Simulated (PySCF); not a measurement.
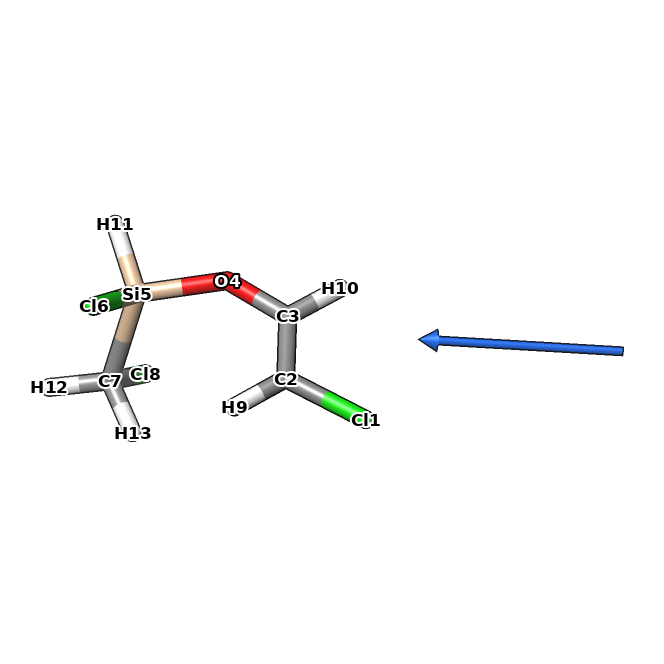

The arrow beside the molecule shows the direction of the dipole moment, from the negative to the positive end (its length means nothing). Computed geometry: GFN2-xTB optimisation. No frequency run is at hand to confirm it as a minimum. Level of theory: PBE0/def2-SVPD, gas phase (PySCF 2.14.0).

### How large is the dipole moment?

1.52 D; it points from the side of Cl1 to the side of H12 (the outermost atoms at the two ends).

The geometry is semi-empirical. Around Si such bond lengths and angles can be off by a tenth of an ångström or more and by several degrees, and values that hang on the shape move with them.

Run time: the TDDFT PBE0/def2-SVPD run behind this (13 atoms in its input) took 87 s on one thread of Arm Neoverse V2, with a peak memory of 0.9 GiB. The host was shared, so the time is rough.
